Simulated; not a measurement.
## Pd(100) / 5.0 Å vacuum / Rh(100): current against voltage

How does Pd(100) / 5.0 Å vacuum / Rh(100) conduct as the bias rises, and where does the voltage fall?

Main program and level: unnamed code; plane-wave DFT, PBE, PAW files; density and current solved under bias between two reservoirs (Landauer), atoms on ideal sites; PAW set soft_1.

### 1. Set-up

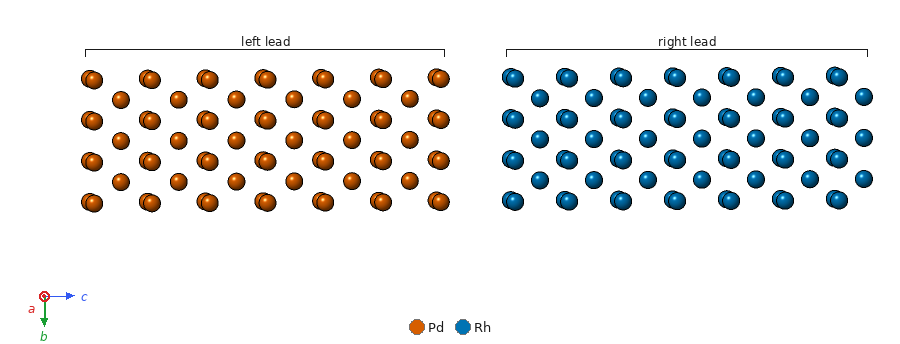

The starting structure, seen from the side, with the c axis across the page (palladium orange, rhodium blue). 1×3×1 cells are drawn. Some periodic images of atoms are drawn too.

The cell holds 27 atoms: 13 Pd and 14 Rh. Cell: a = 2.751 Å, b = 2.751 Å, c = 65.969 Å, α = 90.0°, β = 90.0°, γ = 90.0°. It derives from Pd and Rh. Regions: left lead, 13 atoms (13 Pd); right lead, 14 atoms (14 Rh). Vacuum lies along c.

### 2. Current against voltage

The density is solved on a 7×7 mesh with one point along the slab's normal, since vacuum closes the cell; the transmission takes a finer 20×20 mesh, because tunnelling weighs small parts of the zone. The current is taken at 300 K, and the energy step of 0.036 eV resolves that Fermi function; the density is filled with the wider smearing of 0.1 eV, which the coarser mesh needs. The outer part of each lead acts as a reservoir. Both signs of the bias are run because the two electrodes differ.

Contents of input.yaml:

```yaml
crystal:
  lattice:
    - [2.7505039575, 0.0, 0.0]
    - [0.0, 2.7505039575, 0.0]
    - [0.0, 0.0, 65.9692530326]
  atoms:
    - { symbol: Pd, position: [0.0, 0.0, 0.1061100388] }
    - { symbol: Pd, position: [0.5, 0.5, 0.1355919552] }
    - { symbol: Pd, position: [0.0, 0.0, 0.1650738715] }
    - { symbol: Pd, position: [0.5, 0.5, 0.1945557879] }
    - { symbol: Pd, position: [0.0, 0.0, 0.2240377042] }
    - { symbol: Pd, position: [0.5, 0.5, 0.2535196206] }
    - { symbol: Pd, position: [0.0, 0.0, 0.283001537] }
    - { symbol: Pd, position: [0.5, 0.5, 0.3124834533] }
    - { symbol: Pd, position: [0.0, 0.0, 0.3419653697] }
    - { symbol: Pd, position: [0.5, 0.5, 0.371447286] }
    - { symbol: Pd, position: [0.0, 0.0, 0.4009292024] }
    - { symbol: Pd, position: [0.5, 0.5, 0.4304111187] }
    - { symbol: Pd, position: [0.0, 0.0, 0.4598930351] }
    - { symbol: Rh, position: [0.0, 0.0, 0.53568592] }
    - { symbol: Rh, position: [0.5, 0.5, 0.563240077] }
    - { symbol: Rh, position: [0.0, 0.0, 0.590794234] }
    - { symbol: Rh, position: [0.5, 0.5, 0.618348391] }
    - { symbol: Rh, position: [0.0, 0.0, 0.645902548] }
    - { symbol: Rh, position: [0.5, 0.5, 0.673456705] }
    - { symbol: Rh, position: [0.0, 0.0, 0.7010108621] }
    - { symbol: Rh, position: [0.5, 0.5, 0.7285650191] }
    - { symbol: Rh, position: [0.0, 0.0, 0.7561191761] }
    - { symbol: Rh, position: [0.5, 0.5, 0.7836733331] }
    - { symbol: Rh, position: [0.0, 0.0, 0.8112274901] }
    - { symbol: Rh, position: [0.5, 0.5, 0.8387816471] }
    - { symbol: Rh, position: [0.0, 0.0, 0.8663358042] }
    - { symbol: Rh, position: [0.5, 0.5, 0.8938899612] }
kpoints:
  mp_grid: { grid: [7, 7, 1] }
hamiltonian:
  xc: pbe
  pseudopotentials: { kind: paw, paw: { folder: soft_1 } }
scf:
  occupations: { method: fermi_dirac, width: 0.1 }
  max_iter: 80
output:
  current_voltage:
    leads: [[5, 7], [19, 21]]
    bias: [0.3, -0.3, 0.6, -0.6]
    kmesh: [20, 20]
    de: 0.036
    electrode_ends: [12, 13]
  write_potential: true
  write_density: true
  volumetric_format: npy
  elf: true
```

Launch:

```bash
$ dft run input.yaml --threads 4 --pin off --max-ram 15360MiB --backend cpu --events-out ev --progress --plain --runs-dir out
```

Numbers of over 12 decimals in the logs are rounded to 6 here.

Log:

```text
Engine: dft, aarch64-unknown-linux-gnu
Pseudopotentials: kind: paw
Pseudopotential: Pd, paw, valence charge 18, recommended cutoff 420 eV (normal), soft_1/Pd.paw
Pseudopotential: Rh, paw, valence charge 17, recommended cutoff 420 eV (normal), soft_1/Rh.paw
Functional definition: PBE
  parameter kappa = 0.804
  parameter beta = 0.066725
  exchange = pbe_x(kappa = kappa, mu = beta*pi^2/3)
  correlation = pbe_c(beta = beta)
Crystal: 27 atoms, lattice volume = 499.075 Å³
Basis set: ecut = 420 eV, 9945 PW (Γ)
Bands: 284, of which v1, the nominal top of the filled ones, is band 236 counted from 1 (235 counted from 0)
Symmetry: 8 space group operations
Space group: P4mm (ITA 99), of the structure as read, at distance tolerance 7.9e-5 Å
k-points: 10 of 49
Non-local potential: Pd, projectors of the file, l = 0: 2, l = 1: 2, l = 2: 2, l = 3: 1
Non-local potential: Rh, projectors of the file, l = 0: 3, l = 1: 2, l = 2: 2, l = 3: 1
PAW form: soft (Blöchl's): semilocal exchange-correlation on the pseudo side does not see the compensation charge
PAW one-centre angular grid: Pd, 590 points (default); XC on 64 Gauss nodes
PAW one-centre angular grid: Rh, 590 points (default); XC on 64 Gauss nodes
Initial wavefunctions: pseudopotential atomic-orbital guess
Functional: x = pbe(κ = 0.804, μ = 0.219515), c = pbe(β = 0.066725)
SCF iter   1: F=—  HF=-180358.177771 eV  |F-HF|=—  |Δ(HF+E_count)|=         —  Δρ=2.71e-1  dr2=6.49e4  ethr=3.10e-3  ⟨swp⟩=6.0  Hψ=11218  notcnv=0  defer=59
preconditioner: auto → LDOS  [metal: Δε(μ)=0.017 eV  Ē_g=7.285 eV  σ=0.100 eV  W_gap=0.04  n_scr=180 (ndim 8)  ℏωp=26.6 eV  f_vac=0.209  D(μ)=26.53/eV (n_scr^D=244)  β→1.0]
SCF iter   2: F=—  HF=-180391.499207 eV  |F-HF|=—  |Δ(HF+E_count)|=    3.33e1  Δρ=2.47e-1  dr2=4.59e4  ethr=3.10e-3  ⟨swp⟩=3.1  Hψ=7554  notcnv=0  defer=154
SCF iter   3: F=—  HF=-180309.877624 eV  |F-HF|=—  |Δ(HF+E_count)|=    8.16e1  Δρ=1.15e-1  dr2=1.27e4  ethr=3.10e-3  ⟨swp⟩=3.6  Hψ=7146  notcnv=0  defer=137
SCF iter   4: F=—  HF=-180291.151481 eV  |F-HF|=—  |Δ(HF+E_count)|=    1.87e1  Δρ=6.73e-2  dr2=4.42e3  ethr=3.10e-3  ⟨swp⟩=2.2  Hψ=4630  notcnv=0  defer=166
SCF iter   5: F=—  HF=-180286.104322 eV  |F-HF|=—  |Δ(HF+E_count)|=    5.05e0  Δρ=3.27e-2  dr2=7.73e2  ethr=3.10e-3  ⟨swp⟩=2.1  Hψ=3396  notcnv=0  defer=185
SCF iter   6: F=—  HF=-180285.722566 eV  |F-HF|=—  |Δ(HF+E_count)|=   3.82e-1  Δρ=7.42e-3  dr2=2.93e1  ethr=3.10e-3  ⟨swp⟩=1.3  Hψ=2790  notcnv=0  defer=183
SCF iter   7: F=—  HF=-180285.762422 eV  |F-HF|=—  |Δ(HF+E_count)|=   3.99e-2  Δρ=1.11e-2  dr2=1.26e2  ethr=3.10e-3  ⟨swp⟩=1.4  Hψ=3154  notcnv=0  defer=183  recentre
SCF iter   8: F=—  HF=-180285.708742 eV  |F-HF|=—  |Δ(HF+E_count)|=   5.37e-2  Δρ=1.25e-3  dr2=9.34e-1  ethr=3.10e-3  ⟨swp⟩=1.4  Hψ=2662  notcnv=0  defer=183
SCF iter   9: F=—  HF=-180285.684377 eV  |F-HF|=—  |Δ(HF+E_count)|=   2.44e-2  Δρ=1.30e-3  dr2=1.46e0  ethr=1.98e-4  ⟨swp⟩=2.2  Hψ=3930  notcnv=0  defer=184
SCF iter  10: F=—  HF=-180285.683580 eV  |F-HF|=—  |Δ(HF+E_count)|=   7.96e-4  Δρ=5.54e-4  dr2=1.98e-1  ethr=1.98e-4  ⟨swp⟩=1.6  Hψ=3042  notcnv=0  defer=184
SCF iter  11: F=—  HF=-180285.683013 eV  |F-HF|=—  |Δ(HF+E_count)|=   5.67e-4  Δρ=5.81e-4  dr2=3.38e-1  ethr=4.20e-5  ⟨swp⟩=1.7  Hψ=3058  notcnv=0  defer=184
SCF iter  12: F=—  HF=-180285.682835 eV  |F-HF|=—  |Δ(HF+E_count)|=   1.79e-4  Δρ=1.02e-4  dr2=3.75e-3  ethr=4.20e-5  ⟨swp⟩=1.3  Hψ=2684  notcnv=0  defer=184
SCF iter  13: F=—  HF=-180285.682755 eV  |F-HF|=—  |Δ(HF+E_count)|=   7.97e-5  Δρ=5.69e-5  dr2=3.87e-4  ethr=7.93e-7  ⟨swp⟩=1.5  Hψ=3358  notcnv=0  defer=184
SCF iter  14: F=—  HF=-180285.682771 eV  |F-HF|=—  |Δ(HF+E_count)|=   1.55e-5  Δρ=2.41e-5  dr2=6.10e-5  ethr=8.19e-8  ⟨swp⟩=1.1  Hψ=2648  notcnv=0  defer=184
SCF iter  15: F=—  HF=-180285.682109 eV  |F-HF|=—  |Δ(HF+E_count)|=   6.62e-4  Δρ=5.09e-6  dr2=7.67e-7  ethr=1.29e-8  ⟨swp⟩=1.1  Hψ=2799  notcnv=0  defer=184
SCF iter  16: F=—  HF=-180285.682109 eV  |F-HF|=—  |Δ(HF+E_count)|=   1.94e-7  Δρ=2.93e-6  dr2=1.55e-7  ethr=1.63e-10  ⟨swp⟩=2.0  Hψ=3991  notcnv=0  defer=184
SCF iter  17: F=-180285.682109 eV  HF=-180285.682109 eV  |F-HF|=4.65e-8  |Δ(HF+E_count)|=   7.19e-9  Δρ=2.02e-6  dr2=4.92e-8  ethr=2.12e-11  ⟨swp⟩=12.1  Hψ=9170  notcnv=0
SCF 1 converged in 17 iterations: F = -180285.682109 eV  dr2 = 4.92e-8
  greatest PAW one-centre occupation: 1.000 electrons in one spin orbital (limit 2), on the Rh atom at site 14 (counted from 0), in its partial waves of l = 0
bias +0 V, iteration  1: dr2 2.84e-1 eV, mean Fermi level 15.0426 eV
bias +0 V, iteration  2: dr2 8.07e-3 eV, mean Fermi level 15.0443 eV
bias +0 V, iteration  3: dr2 4.73e-3 eV, mean Fermi level 15.0434 eV
bias +0 V, iteration  4: dr2 8.42e-4 eV, mean Fermi level 15.0440 eV
bias +0 V, iteration  5: dr2 2.01e-4 eV, mean Fermi level 15.0444 eV
bias +0 V, iteration  6: dr2 3.05e-5 eV, mean Fermi level 15.0443 eV
bias +0 V, iteration  7: dr2 1.04e-5 eV, mean Fermi level 15.0442 eV
bias +0 V, iteration  8: dr2 1.39e-6 eV, mean Fermi level 15.0442 eV
bias +0 V, iteration  9: dr2 3.17e-7 eV, mean Fermi level 15.0442 eV
bias +0 V, iteration 10: dr2 1.57e-7 eV, mean Fermi level 15.0442 eV
bias +0 V, iteration 11: dr2 2.04e-8 eV, mean Fermi level 15.0442 eV
bias +0.3 V, iteration  1: dr2 7.84e2 eV, mean Fermi level 15.0336 eV
bias +0.3 V, iteration  2: dr2 5.14e1 eV, mean Fermi level 15.0405 eV
bias +0.3 V, iteration  3: dr2 5.31e-1 eV, mean Fermi level 15.0449 eV
bias +0.3 V, iteration  4: dr2 2.40e-2 eV, mean Fermi level 15.0455 eV
bias +0.3 V, iteration  5: dr2 1.09e-3 eV, mean Fermi level 15.0453 eV
bias +0.3 V, iteration  6: dr2 1.79e-4 eV, mean Fermi level 15.0453 eV
bias +0.3 V, iteration  7: dr2 9.64e-6 eV, mean Fermi level 15.0452 eV
bias +0.3 V, iteration  8: dr2 1.01e-5 eV, mean Fermi level 15.0452 eV
bias +0.3 V, iteration  9: dr2 9.22e-7 eV, mean Fermi level 15.0452 eV
bias +0.3 V, iteration 10: dr2 3.01e-7 eV, mean Fermi level 15.0452 eV
bias +0.3 V, iteration 11: dr2 7.00e-8 eV, mean Fermi level 15.0452 eV
bias -0.3 V, iteration  1: dr2 1.02e-2 eV, mean Fermi level 15.0437 eV
bias -0.3 V, iteration  2: dr2 5.57e-4 eV, mean Fermi level 15.0431 eV
bias -0.3 V, iteration  3: dr2 3.59e-5 eV, mean Fermi level 15.0431 eV
bias -0.3 V, iteration  4: dr2 5.27e-6 eV, mean Fermi level 15.0430 eV
bias -0.3 V, iteration  5: dr2 9.52e-7 eV, mean Fermi level 15.0430 eV
bias -0.3 V, iteration  6: dr2 1.34e-7 eV, mean Fermi level 15.0430 eV
bias -0.3 V, iteration  7: dr2 8.99e-9 eV, mean Fermi level 15.0430 eV
bias +0.6 V, iteration  1: dr2 3.68e-2 eV, mean Fermi level 15.0474 eV
bias +0.6 V, iteration  2: dr2 6.53e-3 eV, mean Fermi level 15.0468 eV
bias +0.6 V, iteration  3: dr2 3.98e-4 eV, mean Fermi level 15.0464 eV
bias +0.6 V, iteration  4: dr2 2.15e-5 eV, mean Fermi level 15.0463 eV
bias +0.6 V, iteration  5: dr2 6.61e-6 eV, mean Fermi level 15.0463 eV
bias +0.6 V, iteration  6: dr2 1.62e-6 eV, mean Fermi level 15.0463 eV
bias +0.6 V, iteration  7: dr2 3.59e-7 eV, mean Fermi level 15.0463 eV
bias +0.6 V, iteration  8: dr2 6.30e-8 eV, mean Fermi level 15.0463 eV
bias -0.6 V, iteration  1: dr2 9.42e-2 eV, mean Fermi level 15.0439 eV
bias -0.6 V, iteration  2: dr2 5.78e-2 eV, mean Fermi level 15.0427 eV
bias -0.6 V, iteration  3: dr2 2.42e-2 eV, mean Fermi level 15.0430 eV
bias -0.6 V, iteration  4: dr2 4.13e-3 eV, mean Fermi level 15.0430 eV
bias -0.6 V, iteration  5: dr2 3.54e-4 eV, mean Fermi level 15.0428 eV
bias -0.6 V, iteration  6: dr2 2.52e-5 eV, mean Fermi level 15.0427 eV
bias -0.6 V, iteration  7: dr2 3.00e-5 eV, mean Fermi level 15.0427 eV
bias -0.6 V, iteration  8: dr2 4.25e-7 eV, mean Fermi level 15.0427 eV
bias -0.6 V, iteration  9: dr2 4.28e-7 eV, mean Fermi level 15.0427 eV
bias -0.6 V, iteration 10: dr2 4.10e-8 eV, mean Fermi level 15.0427 eV
transmission: 278 of 2772 steps passed
transmission: 559 of 2772 steps passed
[...]
transmission: 2772 of 2772 steps passed
WARN: The output density's exchange-correlation potential varies sharply where the density is thin. Do not read a vacuum level from v_tot or v_xc, or from such a field of the output density. On a cell that repeats whose density bears no net charge and no dipole along the vacuum's axis use v_es (v_loc + v_h of the components); under efield.dipole_correction with no amplitude use v_es + v_field, which holds any externa [...]
SCF converged after 17 iterations
Free energy (F): -180285.682109 eV
Harris-Foulkes:  -180285.682109 eV  (|F-HF|=4.65e-8)
Internal energy: -180284.199149 eV  (E = F + TS)
E sigma→0 (E₀):  -180284.940629 eV
Entropy (-TS):   -1.482960 eV (-54.924 meV/atom)
Fermi energy:    15.039772 eV
--- Per-component energies (eV) ---
  E_band       = -5792.739835
  E_kinetic    = 13355.668328
  E_local      = -849085.665866  (includes V_loc(G=0)·N_el)
  E_nonlocal   = 8999.384282
  E_hartree    = 418175.931141
  E_xc         = -4622.991357
  E_vxc        = -5818.461403  (∫ρ·V_xc dr)
  E_paw        = -99990.387388  (= ΣΔE_a)
  E_vpaw       = -9595.504108  (= ΣTr[D̂ρ^β])
  E_aug_tail   = 0.004030  (compensation charges beyond the density's cutoff)
  E_ewald      = 332883.857682
  E_smearing   = -1.482960  (= −TS)
  E_closure    = 0.000000  (closes the sum)
  Σ components = -180285.682109   (vs F -180285.682109, Δ=0.00e0)
--- Band table (eV; the first three rows and the last of 10) ---
  k-point 0: bands = [... 232 lower, 14.6736, 14.6972, 14.7685, 14.7751, 14.7751, 14.8146, 14.9034, 14.9538, ... 44 higher]
  k-point 1: bands = [... 232 lower, 14.4730, 14.4786, 14.4848, 14.5460, 14.6141, 14.6371, 14.6723, 14.6877, ... 44 higher]
  k-point 2: bands = [... 232 lower, 14.5830, 14.6290, 14.6854, 14.6937, 14.7671, 14.7738, 14.8011, 14.8255, ... 44 higher]
  k-point 9: bands = [... 232 lower, 15.4639, 15.4710, 15.4716, 15.4868, 15.5219, 15.5949, 15.6951, 15.7449, ... 44 higher]
--- Current–voltage curve ---
  leads      : [5, 7] from 7.00 to 30.34 and [19, 21] from 35.34 to 58.97 Å, reservoirs outside 21.85 and 43.93
  electrodes : end at 30.34 and 35.34 Å
  density    : 320 bands, filled at a thermal energy of 1.000e-1 eV; current at 300 K
  bias (V)   current (A)   every other point   every other energy   edges, levels   drop (V)   electrons moved   misfit (meV)   iterations
        +0      0.0000e0            0.0000e0             0.0000e0        0.0000e0     +0.000            0.00e0           40.8   11
      +0.3     1.9572e-6           1.9833e-6            1.9585e-6       2.9139e-8     +0.293           5.08e-3           41.4   11
      -0.3    -1.8640e-6          -1.7865e-6           -1.8651e-6       4.8386e-9     -0.293          -4.92e-3           41.4   7
      +0.6     4.1611e-6           4.1147e-6            4.1779e-6       4.3637e-8     +0.584           1.01e-2           41.7   8
      -0.6    -3.8144e-6          -3.6816e-6           -3.8242e-6       1.0036e-8     -0.584          -9.72e-3           41.6   10
  At 0 V the conductance is 6.0055e-6 S, 7.9382e13 S/m².
```

It took 35 min on 4 threads of Arm Neoverse V1, shared host; peak memory 4.1 GiB; 1.6 h of CPU time.

In the SCF lines HF is the Harris–Foulkes energy and dr2 the Hartree energy of the density residual, in eV; the loop may stop once dr2 is under the threshold and the program's other checks hold. Hψ counts applications of the Hamiltonian.

Numbers from this step:

```
free energy                               : -180285.6821 eV
energy at zero smearing                   : -180284.9406 eV
Fermi energy                              : 15.04 eV
conductance at 0 V                        : 7.94e13 S/m²
conductance at 0 V per cell               : 0.07751 G₀
current at 0.3 V                          : 1.96e-6 A
voltage drop at 0.3 V                     : 0.2929 V
current at -0.3 V                         : -1.86e-6 A
voltage drop at -0.3 V                    : -0.2927 V
current at 0.6 V                          : 4.16e-6 A
voltage drop at 0.6 V                     : 0.5842 V
current at -0.6 V                         : -3.81e-6 A
voltage drop at -0.6 V                    : -0.5836 V
cell area                                 : 7.565 Å²
I/V at the lowest positive bias, per cell : 0.08420 G₀
```

Cell area 7.565 Å². Current through one cell, I against bias:

| bias (V) | current through one cell, I (μA) |
| --- | --- |
| -0.600 | -3.81 |
| -0.300 | -1.86 |
| 0.000 | 0 |
| 0.300 | 1.96 |
| 0.600 | 4.16 |

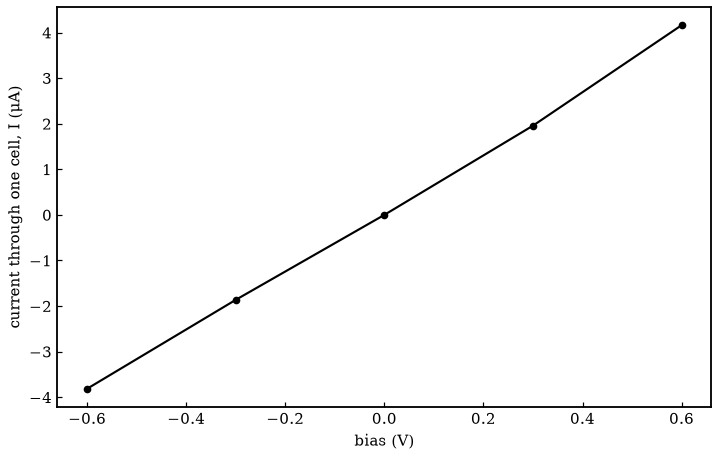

Current through one cell, I, plotted against bias.

Curves for up to five of the biases; the window between the two Fermi levels is ±V/2. Transmission per spin, zone mean against energy, zero at the mean Fermi level; read off at these points:

| energy (eV) | 0 V | 0.3 V | -0.3 V | 0.6 V | -0.6 V |
| --- | --- | --- | --- | --- | --- |
| -0.576 | - | - | - | 0.101 | 0.0873 |
| -0.468 | - | - | - | 0.111 | 0.0977 |
| -0.360 | - | 0.107 | 0.0947 | 0.106 | 0.0996 |
| -0.252 | 0.0970 | 0.109 | 0.0927 | 0.119 | 0.0914 |
| -0.144 | 0.0983 | 0.0970 | 0.0785 | 0.103 | 0.0884 |
| -0.036 | 0.0814 | 0.0832 | 0.0814 | 0.0903 | 0.0803 |
| 0.000 | 0.0713 | 0.0882 | 0.0861 | 0.0892 | 0.0782 |
| 0.036 | 0.0805 | 0.0806 | 0.0792 | 0.0909 | 0.0765 |
| 0.144 | 0.0763 | 0.0697 | 0.0756 | 0.0816 | 0.0830 |
| 0.252 | 0.0712 | 0.0682 | 0.0732 | 0.0679 | 0.0792 |
| 0.360 | - | 0.0689 | 0.0722 | 0.0689 | 0.0755 |
| 0.468 | - | - | - | 0.0660 | 0.0750 |
| 0.576 | - | - | - | 0.0689 | 0.0751 |

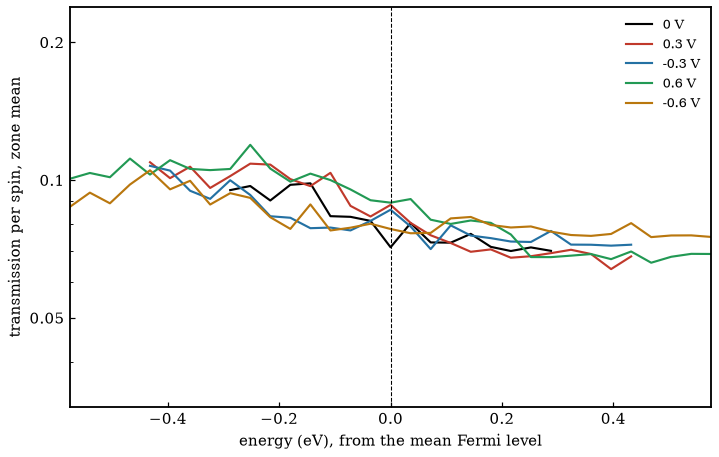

Transmission per spin, zone mean, plotted against energy.

Open channels of the leads at 0 V, zone mean against energy, zero at the Fermi level:

| energy (eV) | channels left | channels right |
| --- | --- | --- |
| -0.288 | 2.31 | 2.06 |
| -0.252 | 2.32 | 2.19 |
| -0.216 | 2.43 | 2.16 |
| -0.180 | 2.49 | 2.15 |
| -0.144 | 2.38 | 2.13 |
| -0.108 | 2.11 | 2.21 |
| -0.072 | 1.86 | 2.33 |
| -0.036 | 1.59 | 2.35 |
| 0.000 | 1.40 | 2.23 |
| 0.036 | 1.23 | 2.32 |
| 0.072 | 1.13 | 2.37 |
| 0.108 | 1.08 | 2.33 |
| 0.144 | 0.922 | 2.3 |
| 0.180 | 0.902 | 2.45 |
| 0.216 | 0.912 | 2.55 |
| 0.252 | 0.723 | 2.58 |
| 0.288 | 0.623 | 2.65 |

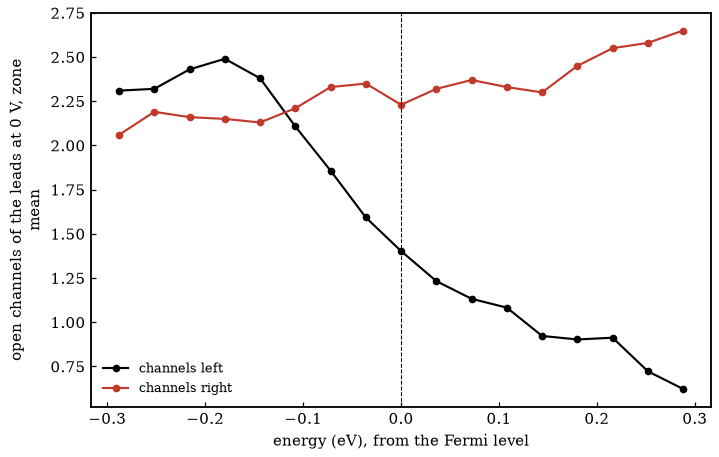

Open channels of the leads at 0 V, zone mean, plotted against energy.

Hartree potential energy less that at 0 V, planar mean against z:

| z (Å) | 0.3 V (eV) | -0.3 V (eV) | 0.6 V (eV) | -0.6 V (eV) |
| --- | --- | --- | --- | --- |
| 0 | 0.00142 | 0.0022 | 0.00199 | 0.00444 |
| 10 | 0.151 | -0.151 | 0.301 | -0.301 |
| 20 | 0.147 | -0.148 | 0.294 | -0.295 |
| 30 | 0.145 | -0.146 | 0.291 | -0.294 |
| 40 | -0.145 | 0.143 | -0.288 | 0.283 |
| 50 | -0.148 | 0.147 | -0.295 | 0.295 |
| 60 | -0.148 | 0.149 | -0.297 | 0.300 |

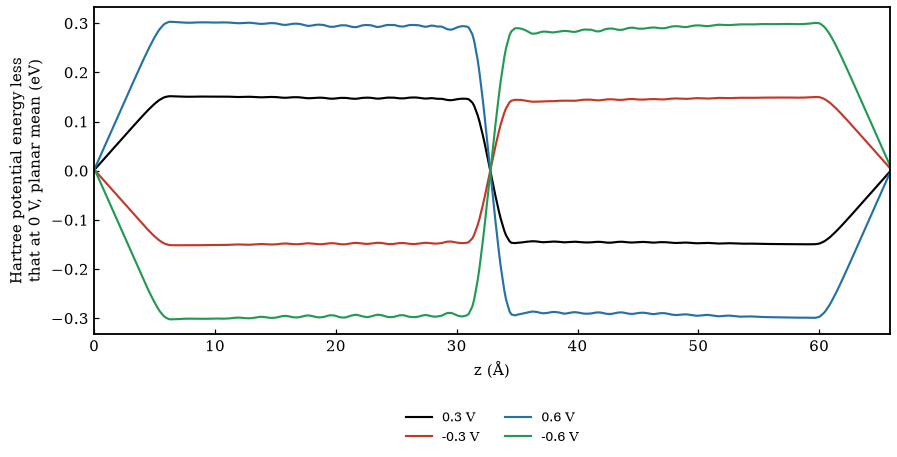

Hartree potential energy less that at 0 V, planar mean against z.

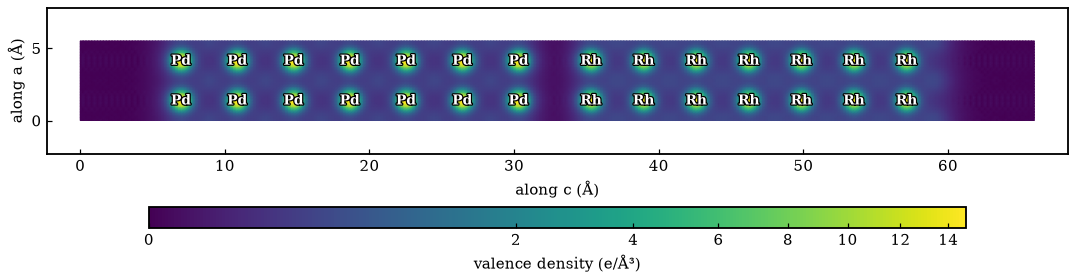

Valence density in the ca plane at fractional y = 0.000, with atoms of Pd and Rh within 0.2 Å of it. It is the smooth field of the valence electrons, not physical close to the nuclei. The map starts off the cell's origin, so that atoms lie inside it. The colour scale is stretched toward low values.

[end of part 1 of 2]

[Logs are printed without paths, hosts, clocks, repeated set-up lines and the standing remarks that a program may print on its own settings, such as how far it seeks lower states.]

[Hosts, paths, dates, database ids (printed as entryN), source tags and the programs' standing remarks are cut or masked in the printed files.]
